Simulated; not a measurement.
# Alloy of GaN and ScN (19 of 48 Ga sites exchanged), 96 atoms with displaced atoms, part 2 of 3

unnamed code, PAW.

## 3. HSE06 single point

in.yaml

```yaml
crystal:
  lattice:
    - [10.158850, 0.000000, 0.000000]
    - [0.000000, 11.730429, 0.000000]
    - [0.000000, 0.000000, 9.785323]
  atoms:
    - { symbol: Ga, position: [0.181152, 0.071224, 0.210415] }
    - { symbol: Ga, position: [0.160466, 0.072408, 0.739525] }
    - { symbol: Ga, position: [0.500843, 0.096311, 0.230402] }
    - { symbol: Ga, position: [0.350130, 0.317863, 0.246519] }
    - { symbol: Ga, position: [0.327193, 0.327641, 0.736829] }
    - { symbol: Ga, position: [0.164804, 0.589944, 0.242196] }
    - { symbol: Ga, position: [0.020042, 0.820690, 0.244659] }
    - { symbol: Ga, position: [0.998590, 0.849003, 0.728022] }
    - { symbol: Ga, position: [0.853348, 0.076423, 0.724297] }
    - { symbol: Ga, position: [0.640763, 0.327470, 0.232384] }
    - { symbol: Ga, position: [0.505863, 0.583224, 0.755244] }
    - { symbol: Ga, position: [0.336298, 0.834280, 0.226603] }
    - { symbol: Ga, position: [0.338469, 0.823607, 0.726120] }
    - { symbol: Ga, position: [0.841396, 0.587410, 0.234656] }
    - { symbol: Ga, position: [0.677192, 0.833932, 0.222531] }
    - { symbol: Ga, position: [0.651355, 0.824068, 0.735275] }
    - { symbol: Ga, position: [0.002256, 0.167122, 0.484046] }
    - { symbol: Ga, position: [0.007538, 0.192175, 0.001343] }
    - { symbol: Ga, position: [0.334919, 0.171555, 0.498532] }
    - { symbol: Ga, position: [0.180533, 0.424610, 0.479235] }
    - { symbol: Ga, position: [0.674724, 0.168150, 0.981690] }
    - { symbol: Ga, position: [0.330851, 0.677440, 0.467297] }
    - { symbol: Ga, position: [0.161211, 0.909029, 0.467319] }
    - { symbol: Ga, position: [0.851404, 0.401081, 0.488013] }
    - { symbol: Ga, position: [0.661182, 0.662840, 0.481529] }
    - { symbol: Ga, position: [0.652970, 0.670013, 0.993885] }
    - { symbol: Ga, position: [0.508833, 0.914967, 0.488857] }
    - { symbol: Ga, position: [0.494483, 0.922335, 0.994148] }
    - { symbol: Ga, position: [0.838336, 0.914269, 0.002360] }
    - { symbol: Sc, position: [0.001516, 0.349719, 0.242547] }
    - { symbol: Sc, position: [0.996543, 0.324260, 0.741809] }
    - { symbol: Sc, position: [0.509038, 0.067644, 0.730678] }
    - { symbol: Sc, position: [0.149896, 0.586118, 0.727104] }
    - { symbol: Sc, position: [0.825478, 0.098678, 0.225098] }
    - { symbol: Sc, position: [0.667385, 0.328445, 0.728914] }
    - { symbol: Sc, position: [0.516404, 0.584936, 0.245004] }
    - { symbol: Sc, position: [0.829260, 0.575221, 0.730795] }
    - { symbol: Sc, position: [0.332746, 0.169421, 0.979751] }
    - { symbol: Sc, position: [0.168659, 0.416915, 0.000888] }
    - { symbol: Sc, position: [0.995829, 0.672975, 0.483454] }
    - { symbol: Sc, position: [0.991805, 0.672334, 0.001411] }
    - { symbol: Sc, position: [0.660971, 0.159531, 0.482166] }
    - { symbol: Sc, position: [0.510149, 0.413788, 0.485473] }
    - { symbol: Sc, position: [0.510338, 0.422672, 0.003651] }
    - { symbol: Sc, position: [0.332622, 0.647930, 0.994401] }
    - { symbol: Sc, position: [0.164007, 0.899044, 0.977200] }
    - { symbol: Sc, position: [0.846585, 0.421343, 0.989575] }
    - { symbol: Sc, position: [0.833792, 0.905421, 0.498717] }
    - { symbol: N, position: [0.001784, 0.173967, 0.186379] }
    - { symbol: N, position: [0.015976, 0.153934, 0.707427] }
    - { symbol: N, position: [0.338555, 0.182675, 0.197412] }
    - { symbol: N, position: [0.331297, 0.166619, 0.717765] }
    - { symbol: N, position: [0.186568, 0.424278, 0.192937] }
    - { symbol: N, position: [0.172368, 0.423013, 0.715539] }
    - { symbol: N, position: [0.004212, 0.678683, 0.201542] }
    - { symbol: N, position: [0.987882, 0.654665, 0.693892] }
    - { symbol: N, position: [0.683671, 0.189461, 0.206583] }
    - { symbol: N, position: [0.663206, 0.176701, 0.705918] }
    - { symbol: N, position: [0.499053, 0.401873, 0.204040] }
    - { symbol: N, position: [0.528143, 0.404157, 0.687429] }
    - { symbol: N, position: [0.318144, 0.666824, 0.194881] }
    - { symbol: N, position: [0.334359, 0.666161, 0.686905] }
    - { symbol: N, position: [0.168180, 0.891807, 0.232940] }
    - { symbol: N, position: [0.156597, 0.925959, 0.719779] }
    - { symbol: N, position: [0.836806, 0.406840, 0.196656] }
    - { symbol: N, position: [0.821818, 0.417127, 0.691802] }
    - { symbol: N, position: [0.662338, 0.678276, 0.213179] }
    - { symbol: N, position: [0.671828, 0.662977, 0.693408] }
    - { symbol: N, position: [0.507692, 0.901221, 0.214587] }
    - { symbol: N, position: [0.506298, 0.916333, 0.708637] }
    - { symbol: N, position: [0.860740, 0.912227, 0.205555] }
    - { symbol: N, position: [0.837590, 0.907951, 0.716574] }
    - { symbol: N, position: [0.159891, 0.088952, 0.462136] }
    - { symbol: N, position: [0.172459, 0.081453, 0.963117] }
    - { symbol: N, position: [0.992133, 0.325381, 0.458450] }
    - { symbol: N, position: [0.992195, 0.332159, 0.949167] }
    - { symbol: N, position: [0.477015, 0.097796, 0.466448] }
    - { symbol: N, position: [0.491688, 0.072169, 0.961118] }
    - { symbol: N, position: [0.336078, 0.325348, 0.453233] }
    - { symbol: N, position: [0.335572, 0.345987, 0.953618] }
    - { symbol: N, position: [0.169305, 0.595768, 0.467400] }
    - { symbol: N, position: [0.159207, 0.570794, 0.939882] }
    - { symbol: N, position: [0.007499, 0.848932, 0.441925] }
    - { symbol: N, position: [0.003410, 0.825080, 0.970982] }
    - { symbol: N, position: [0.831029, 0.077321, 0.453353] }
    - { symbol: N, position: [0.859294, 0.075745, 0.957903] }
    - { symbol: N, position: [0.673610, 0.336273, 0.456563] }
    - { symbol: N, position: [0.659335, 0.345358, 0.945731] }
    - { symbol: N, position: [0.489982, 0.588290, 0.449511] }
    - { symbol: N, position: [0.498270, 0.566024, 0.944175] }
    - { symbol: N, position: [0.338394, 0.828876, 0.448527] }
    - { symbol: N, position: [0.345754, 0.829231, 0.953921] }
    - { symbol: N, position: [0.838736, 0.582367, 0.447200] }
    - { symbol: N, position: [0.851495, 0.575898, 0.958614] }
    - { symbol: N, position: [0.655219, 0.834763, 0.464590] }
    - { symbol: N, position: [0.669118, 0.824266, 0.945981] }
  symmetry: { detect: false }
kpoints:
  mp_grid: { grid: [1, 1, 1], shift: [0.25, 0.25, 0.25] }
hamiltonian:
  xc: hse06
scf:
  occupations: { method: fermi_dirac, width: 0.01 }
output:
  forces: true
  eigenvalues: true
  populations: true
  eigenstates: { kpoints: [[0.25, 0.25, 0.25]], e_range: [-6.0, 6.0], localisation: true }
```

The program printed:

```text
Pseudopotentials: kind: paw
Functional definition: HSE06
  parameter a = 0.25
  parameter omega = 0.11/bohr
  exchange = pbe_x - a*pbe_x_sr(omega) + a*exact_x_sr(omega)
  correlation = pbe_c
Crystal: 96 atoms, lattice volume = 1166.094 Å³
Basis set: ecut = 420 eV, 22819 PW (Γ), exchange–correlation on 144×160×144 points (8 copies of the dense FFT grid, shifted against one another)
Bands: 509, of which v1, the nominal top of the filled ones, is band 413 counted from 1 (412 counted from 0)
Symmetry: 1 space group operations
k-points: 1
Non-local potential: Ga, projectors of the file, l = 0: 2, l = 1: 2, l = 2: 3, l = 3: 1
Non-local potential: Sc, projectors of the file, l = 0: 3, l = 1: 2, l = 2: 3, l = 3: 1
Non-local potential: N, projectors of the file, l = 0: 2, l = 1: 2, l = 2: 1
PAW form: soft (Blöchl's): semilocal exchange-correlation on the pseudo side does not see the compensation charge
PAW frozen core: Ga, regenerated for the run's functional, and the local potential with it (the file was generated under x = pbe(κ = 0.804, μ = 0.2195149727645171), c = pbe(β = 0.06672455060314922))
PAW frozen core: Sc, regenerated for the run's functional, and the local potential with it (the file was generated under x = pbe(κ = 0.804, μ = 0.2195149727645171), c = pbe(β = 0.06672455060314922))
PAW frozen core: N, regenerated for the run's functional, and the local potential with it (the file was generated under x = pbe(κ = 0.804, μ = 0.2195149727645171), c = pbe(β = 0.06672455060314922))
PAW one-centre angular grid: Ga, 590 points (default); XC on 64 Gauss nodes
PAW one-centre angular grid: Sc, 590 points (default); XC on 64 Gauss nodes
PAW one-centre angular grid: N, 110 points (default); XC on 64 Gauss nodes
Initial density: superposition of atomic densities (neutral atoms: chi_scale 0, normalization atom), corrected by the library's trained network
Initial wavefunctions: pseudopotential atomic-orbital guess
Functional: x = pbe(κ = 0.804, μ = 0.2195149727645171), c = pbe(β = 0.06672455060314922), warm-up for x = pbe(κ = 0.804, μ = 0.2195149727645171) + 0.25 (exact − pbe) at short range (hse, ω = 0.20786987370883472 Å⁻¹), c = pbe(β = 0.06672455060314922); HSE06 as pw.x's `hse` composes it (authors' and Libxc's form: `xc: wpbeh`)
SCF iter   1: F=—  HF=-168768.127102 eV  |F-HF|=—  |Δ(HF+E_count)|=         —  Δρ=4.77e-3  dr2=3.39e-1  ethr=1.77e-3  ⟨swp⟩=6.0  Hψ=2197  notcnv=0
preconditioner: auto → none  [insulator: Δε(μ)=1.975 eV  Ē_g=16.126 eV  σ=0.010 eV  W_gap=1.00  n_scr=344 (ndim 8)  ℏωp=30.5 eV  f_vac=0.008  D(μ)=0.00/eV (n_scr^D=0)]
iter 2 solved again at ethr=3.00e-6 eV; its pass at ethr=4.11e-5 eV (dr2=2.48e-2 eV) is discarded
SCF iter   2: F=—  HF=-168768.122693 eV  |F-HF|=—  |Δ(HF+E_count)|=   4.41e-3  Δρ=1.76e-3  dr2=2.43e-2  ethr=3.00e-6  ⟨swp⟩=7.0  Hψ=2907  notcnv=0  defer=50
SCF iter   3: F=—  HF=-168768.125218 eV  |F-HF|=—  |Δ(HF+E_count)|=   2.53e-3  Δρ=6.56e-4  dr2=3.65e-3  ethr=2.94e-6  ⟨swp⟩=14.0  Hψ=1453  notcnv=0  defer=10
SCF iter   4: F=-168768.126515 eV  HF=-168768.126588 eV  |F-HF|=7.29e-5  |Δ(HF+E_count)|=   1.37e-3  Δρ=1.83e-4  dr2=3.82e-4  ethr=4.42e-7  ⟨swp⟩=12.0  Hψ=1527  notcnv=0  defer=11
SCF 1 stopped early in 4 iterations: F = -168768.126515 eV  dr2 = 3.82e-4
Initial density: handed on by an earlier stage of this run
Initial wavefunctions: those handed on with the density
Functional: x = pbe(κ = 0.804, μ = 0.2195149727645171) + 0.25 (exact − pbe) at short range (hse, ω = 0.20786987370883472 Å⁻¹), c = pbe(β = 0.06672455060314922); HSE06 as pw.x's `hse` composes it (authors' and Libxc's form: `xc: wpbeh`)
Exchange kernel: α = 0.2500, screened, ω = 0.2079 Å⁻¹, Wigner–Seitz truncation, v(0) = 925.7070 eV·Å³, q-mesh 1×1×1, nearest image of the exchange supercell L = 9.79 Å, pair-density grid 50×60×48, without the augmentation charges, whose exchange is taken in its separable form (sized by the pseudopotential files, 72×80×72 at the most), smooth part of the exchange summed in real space on grids 54×54 [...]
Frozen-core exchange: fock
SCF iter   1: F=—  HF=-168785.833329 eV  |F-HF|=—  |Δ(HF+E_count)|=         —  Δρ=1.68e-2  dr2=2.96e0  ethr=4.63e-7  ⟨swp⟩=15.0  Hψ=3188  notcnv=0
preconditioner: auto → none  [insulator: Δε(μ)=3.113 eV  Ē_g=19.155 eV  σ=0.010 eV  W_gap=1.00  n_scr=344 (ndim 8)  ℏωp=30.5 eV  f_vac=0.011  D(μ)=0.00/eV (n_scr^D=0)]
SCF iter   2: F=—  HF=-168784.971600 eV  |F-HF|=—  |Δ(HF+E_count)|=   8.62e-1  Δρ=7.73e-3  dr2=1.07e0  ethr=4.63e-7  ⟨swp⟩=9.0  Hψ=2670  notcnv=0
SCF iter   3: F=—  HF=-168784.773531 eV  |F-HF|=—  |Δ(HF+E_count)|=   1.98e-1  Δρ=3.43e-3  dr2=1.84e-1  ethr=4.63e-7  ⟨swp⟩=7.0  Hψ=2344  notcnv=0
SCF iter   4: F=—  HF=-168785.309247 eV  |F-HF|=—  |Δ(HF+E_count)|=   5.36e-1  Δρ=3.46e-3  dr2=1.12e-1  ethr=4.63e-7  ⟨swp⟩=6.0  Hψ=2303  notcnv=0
SCF iter   5: F=—  HF=-168785.279771 eV  |F-HF|=—  |Δ(HF+E_count)|=   2.95e-2  Δρ=1.11e-3  dr2=1.29e-2  ethr=4.63e-7  ⟨swp⟩=6.0  Hψ=2034  notcnv=0
SCF iter   6: F=—  HF=-168785.277368 eV  |F-HF|=—  |Δ(HF+E_count)|=   2.40e-3  Δρ=3.86e-4  dr2=3.29e-3  ethr=4.63e-7  ⟨swp⟩=5.0  Hψ=1579  notcnv=0
SCF iter   7: F=—  HF=-168785.289097 eV  |F-HF|=—  |Δ(HF+E_count)|=   1.17e-2  Δρ=4.29e-4  dr2=2.94e-3  ethr=2.24e-7  ⟨swp⟩=9.0  Hψ=1844  notcnv=0  defer=13
SCF iter   8: F=-168785.288330 eV  HF=-168785.288417 eV  |F-HF|=8.67e-5  |Δ(HF+E_count)|=   6.80e-4  Δρ=8.88e-5  dr2=1.64e-4  ethr=2.24e-7  ⟨swp⟩=5.0  Hψ=1140  notcnv=0
SCF 2 stopped early in 8 iterations: F = -168785.288330 eV  dr2 = 1.64e-4
  Residual-converged pass: ⟨swp⟩=4.0  Hψ=1678  notcnv=0  max |occ|·‖R‖ = 4.9e-6 eV (tolerance 6.7e-6 eV)  dr2=1.67e-4  dr2_onsite=1.11e-5  max |Δocc| = 0.0e0
hybrid outer 1: dexx = +6.045e-1 eV, tail = 1.33e-3 eV
SCF iter   1: F=—  HF=-168785.279953 eV  |F-HF|=—  |Δ(HF+E_count)|=         —  Δρ=8.35e-5  dr2=8.14e-5  ethr=8.06e-7  ⟨swp⟩=14.0  Hψ=1534  notcnv=0
preconditioner: auto → none  [insulator: Δε(μ)=3.049 eV  Ē_g=18.932 eV  σ=0.010 eV  W_gap=1.00  n_scr=344 (ndim 8)  ℏωp=30.5 eV  f_vac=0.013  D(μ)=0.00/eV (n_scr^D=0)]
SCF iter   2: F=—  HF=-168785.279952 eV  |F-HF|=—  |Δ(HF+E_count)|=   4.33e-7  Δρ=4.00e-5  dr2=1.82e-5  ethr=8.33e-9  ⟨swp⟩=4.0  Hψ=1357  notcnv=0
SCF iter   3: F=—  HF=-168785.279996 eV  |F-HF|=—  |Δ(HF+E_count)|=   4.36e-5  Δρ=3.15e-5  dr2=1.99e-5  ethr=1.55e-9  ⟨swp⟩=10.0  Hψ=1644  notcnv=0  defer=13
SCF iter   4: F=—  HF=-168785.279993 eV  |F-HF|=—  |Δ(HF+E_count)|=   3.06e-6  Δρ=1.33e-5  dr2=7.23e-6  ethr=1.55e-9  ⟨swp⟩=6.0  Hψ=1129  notcnv=0
SCF iter   5: F=—  HF=-168785.279991 eV  |F-HF|=—  |Δ(HF+E_count)|=   1.45e-6  Δρ=4.61e-6  dr2=4.74e-7  ethr=8.28e-10  ⟨swp⟩=3.0  Hψ=1022  notcnv=0
SCF iter   6: F=—  HF=-168785.279992 eV  |F-HF|=—  |Δ(HF+E_count)|=   1.24e-6  Δρ=4.76e-6  dr2=2.53e-7  ethr=4.23e-11  ⟨swp⟩=9.0  Hψ=1862  notcnv=0  defer=28
SCF iter   7: F=-168785.279992 eV  HF=-168785.279992 eV  |F-HF|=1.20e-8  |Δ(HF+E_count)|=   5.80e-8  Δρ=1.10e-6  dr2=2.34e-8  ethr=2.97e-11  ⟨swp⟩=6.0  Hψ=1172  notcnv=0  defer=14
SCF 3 converged in 7 iterations: F = -168785.279992 eV  dr2 = 2.34e-8
  Residual-converged pass: ⟨swp⟩=3.0  Hψ=943  notcnv=0  max |occ|·‖R‖ = 6.1e-6 eV (tolerance 6.7e-6 eV)  dr2=2.58e-8  dr2_onsite=9.29e-10  max |Δocc| = 0.0e0
[... from here the SCF cycle lines were not kept, up to the last twenty ...]
hybrid outer 2: dexx = +4.714e-5 eV, tail = 5.78e-7 eV, Δε = 5.95e-3 eV (about 1.37e-4 eV left of the loop's levels), ΔF = 1.25e-2 eV/Å (tail 1.33e-3)
NSCF: frozen V_eff on 1 k-points
hybrid SCF converged: 2 outer / 15 inner (+4 warm-up), last move |dexx| = 4.71e-5 eV, tail = 5.78e-7 eV
Stability not checked: this state was not tested for a lower state beside it, because the functional holds exact exchange (a hybrid, or Hartree-Fock), whose exchange loop this test does not read (fock_operator; see scf.lower_state_search)
Free energy (F): -168785.279988 eV
Harris-Foulkes:  -168785.279988 eV  (|F-HF|=1.20e-8)
Internal energy: -168785.279988 eV  (E = F + TS)
E sigma→0 (E₀):  -168785.279988 eV
Fermi energy:    10.725298 eV
--- Per-component energies (eV) ---
  E_band       = -4495.471934
  E_kinetic    = 14755.009245
  E_local      = -77379.176854  (includes V_loc(G=0)·N_el)
  E_nonlocal   = 16158.103807
  E_hartree    = 33534.348345
  E_xc         = -5563.264942
  E_vxc        = -6281.400361  (∫ρ·V_xc dr)
  E_exx        = -2703.883959  (= α·E_x^exact, valence–valence)
  E_paw        = -80777.796359  (= ΣΔE_a)
  E_vpaw       = -13408.928589  (= ΣTr[D̂ρ^β])
  E_aug_tail   = 0.001247  (compensation charges beyond the density's cutoff)
  E_ewald      = -66807.723424
  E_core_change = -0.897099  (= ΣΔE_core)
  E_smearing   = -0.000000  (= −TS)
  E_closure    = 0.000006  (closes the sum)
  Σ components = -168785.279988   (vs F -168785.279988, Δ=0.00e0)
--- Forces (eV/Å), atoms counted from 1 ---
  atom   1  Ga    -1.94528757     1.24960350     1.18829190
  atom   2  Ga     2.81808147     3.51899979     1.10882787
  atom   3  Ga    -0.23773874    -1.13103422     0.58509783
  atom   4  Ga    -2.19284844     6.51713325     2.10361049
  atom   5  Ga     0.80183432     1.43975137     1.62399397
  atom   6  Ga     0.11839942    -1.16928282     0.34616540
  atom   7  Ga    -4.30342132     3.24466337     0.56673570
  atom   8  Ga     1.02930137    -3.03733873     1.65003952
  atom   9  Ga    -1.62638131     0.34702647     1.80856139
  atom  10  Ga     4.82560656     3.20340996     2.45477085
  atom  11  Ga    -0.51077578    -0.46526341    -3.31818226
  atom  12  Ga     0.90576739    -1.58599626     1.21818519
  atom  13  Ga    -0.26324594     0.55244118     1.45292102
  atom  14  Ga    -0.80199217    -0.93254699     0.98820138
  atom  15  Ga     1.30023856     1.67520867     1.76139377
  atom  16  Ga     2.38535406    -0.90379816     1.15978492
  atom  17  Ga    -0.25537107    -1.61879223     0.62969217
  atom  18  Ga     0.41979027    -5.93935103    -0.52211692
  atom  19  Ga    -5.50022949     0.16563497     1.92075719
  atom  20  Ga    -0.09680741    -0.70726107     1.84835640
  atom  21  Ga     0.19834677     0.49715601    -1.04343110
  atom  22  Ga     1.10283969    -2.24128104     2.49740177
  atom  23  Ga     4.11871180     3.43413460     0.52995801
  atom  24  Ga    -5.76274750     3.27977744     1.52353303
  atom  25  Ga    -0.05484445     0.36060356     1.53481078
  atom  26  Ga     1.39254585    -0.97362360     0.03338130
  atom  27  Ga    -3.47531563     0.74860235    -0.01286080
  atom  28  Ga     0.85943136    -3.16856333     0.63132615
  atom  29  Ga     0.74201027    -0.35981236    -0.37369072
  atom  30  Sc     2.68487958    -3.02169893     0.91068733
  atom  31  Sc     0.72228068     1.23110389    -1.53483848
  atom  32  Sc    -1.39947675     6.53391539     1.52242017
  atom  33  Sc     4.39239846    -0.26101123     1.05275621
  atom  34  Sc     6.23693688    -4.91723190     0.74766990
  atom  35  Sc     4.23958642     0.69399827     3.35619805
  atom  36  Sc    -4.33704663    -1.47940160     0.61025175
  atom  37  Sc    -0.40017838     0.61582786     1.67844675
  atom  38  Sc     0.45914052     1.99189778    -1.17949214
  atom  39  Sc    -0.13143703    -0.76881658    -3.65018281
  atom  40  Sc     0.35650665     0.65075717     0.58740422
  atom  41  Sc     3.03899074    -3.33575820    -2.10852342
  atom  42  Sc     1.09750150     2.07247909     1.21408074
  atom  43  Sc    -1.52497389     1.22295611     0.60008252
  atom  44  Sc    -2.75934585    -5.83786259    -0.79510743
  atom  45  Sc    -1.88134540     1.95104774    -2.01726412
  atom  46  Sc     2.28863058     3.24945593    -0.23320658
  atom  47  Sc    -4.93114665    -2.04478964     0.64537590
  atom  48  Sc    -0.83652931     1.92606507    -1.07380913
  atom  49  N      1.80077900    -0.09154477     2.50505516
  atom  50  N     -2.84028895     0.93781413    -1.49627332
  atom  51  N     -0.03948107    -7.88242993    -1.44315461
  atom  52  N     -0.81888976    -0.78744681    -0.61008772
  atom  53  N     -0.21889853     0.71607315     4.68405821
  atom  54  N      0.05011932    -3.41460050    -2.37612107
  atom  55  N     -0.48083433    -5.33211035     2.28700044
  atom  56  N     -0.60475478     5.16523450    -1.21369198
  atom  57  N     -5.52117256    -3.31513569    -1.48107129
  atom  58  N      2.18142550    -8.09277094    -1.54263755
  atom  59  N     -1.88860943     3.30321252     1.75888888
  atom  60  N     -9.41150447     5.71586512    -0.24036883
  atom  61  N      1.92685617     0.50352068     1.50696824
  atom  62  N      1.41797588     0.32078137     0.77268128
  atom  63  N      3.65152597     4.98133075    -2.47842344
  atom  64  N      1.98021335    -5.10005852    -0.78244405
  atom  65  N     -3.21728970     3.06704164     0.86368329
  atom  66  N      4.08116651    -1.40922337    -0.84719131
  atom  67  N      3.59365493    -0.59073855    -2.09799414
  atom  68  N     -3.56191025     1.56078179    -0.41457546
  atom  69  N     -0.28124903     2.99040154    -1.55779518
  atom  70  N     -1.46499438    -5.56134548    -2.01920989
  atom  71  N     -3.09125545    -0.59438511    -0.45089051
  atom  72  N     -2.18918624     1.31214777    -1.14508339
  atom  73  N      2.00227148    -1.44780607    -1.62502552
  atom  74  N     -2.32605689    -0.57254407     0.85047044
  atom  75  N      4.87210624    -0.32208748    -0.95075045
  atom  76  N      2.64916394     0.55200970    -1.31409246
  atom  77  N      3.99228453    -4.58329238    -2.10474313
  atom  78  N      3.49157992     1.57159806    -0.20357838
  atom  79  N     -1.53550413     1.22963158    -0.96603242
  atom  80  N      1.13248142    -1.48960377    -1.51860097
  atom  81  N      0.56113891    -2.47203323    -2.07260979
  atom  82  N     -0.10000920     3.56275275     0.46451736
  atom  83  N     -1.78700122    -2.92303788     1.00161193
  atom  84  N     -3.20801828     3.58683991    -2.37268017
  atom  85  N      1.38521113     0.61047560    -0.17071389
  atom  86  N     -2.66576086     1.22991272    -0.50323791
  atom  87  N      1.98486933    -1.20794599    -1.54947946
  atom  88  N      3.44246999    -4.16571875     0.22793788
  atom  89  N      1.26308118     0.49024802    -1.06515897
  atom  90  N      2.34139838     7.30292184    -0.23138642
  atom  91  N     -0.25986605     3.44880636    -0.13584920
  atom  92  N      0.52455128    -0.70235053    -0.56515898
  atom  93  N     -2.46817759    -1.16171354    -1.38471686
  atom  94  N     -5.05998529     3.16611877    -1.28339159
  atom  95  N      1.78396998    -2.00233274    -1.21888315
  atom  96  N     -0.37654147     1.42443365     0.28230649
  max |Σ_I F_I| component: 8.32e-4 eV/Å
--- Band table (eV) ---
  k-point 0: bands = [... 401 lower levels ..., "8.4671", "8.5154", "8.5395", "8.5710", "8.6389", "8.6774", "8.7375", "8.8083", "8.9615", "8.9996", "9.0651", "9.2009", "12.2497", "12.7662", "12.9650", "13.1220", "13.1796", "13.2649", "13.3529", "13.3965", "13.4258", "13.5205", "13.5579", "13.6534", ... 84 higher levels ...]
--- Löwdin populations: 96 sites ---
  site symbol       q [e]
     0     Ga     12.2510
     1     Ga     12.1930
[... 94 atoms left out ...]
  spilling = 0.003017 (of n_electrons = 826.000000)
```

Wall time 2.4 min (1 × data-centre GPU with 4 threads, shared host); peak host memory 4.4 GiB.

At the single k point (¼, ¼, ¼) the filled levels end at 9.201 eV and the empty ones begin at 12.250 eV, a spacing of 3.05 eV.

Frontier states and how far they spread:

| level (eV) | spin | filling | atoms sharing it | main element | its share | largest atom |
| --- | --- | --- | --- | --- | --- | --- |
| -0.46 | both | 2.00 | 30.1 | N | 0.82 | – |
| -0.39 | both | 2.00 | 34.8 | N | 0.83 | – |
| -0.24 | both | 2.00 | 29.8 | N | 0.86 | N62 (0.11) |
| -0.20 | both | 2.00 | 26.7 | N | 0.84 | – |
| -0.14 | both | 2.00 | 24.4 | N | 0.84 | N80 (0.12) |
| 0.00 | both | 2.00 | 14.1 | N | 0.86 | N73 (0.21) |
| 3.05 | both | 0.00 | 28.3 | N | 0.53 | Ga3 (0.13) |
| 3.57 | both | 0.00 | 34.5 | N | 0.44 | Ga3 (0.11) |

Forces on the displaced atoms, rms: Ga 3.76, Sc 4.40, N 4.63 eV/Å; the largest is 11.01 eV/Å.

Against PBEsol, the force components have a slope of 1.069 and differ by 0.180 eV/Å rms.

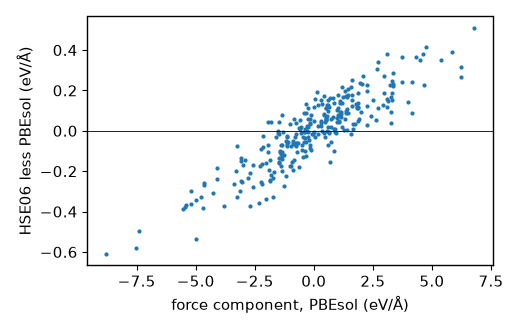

Change of each force component from PBEsol to HSE06.

(Part 2 of 3 ends here.)
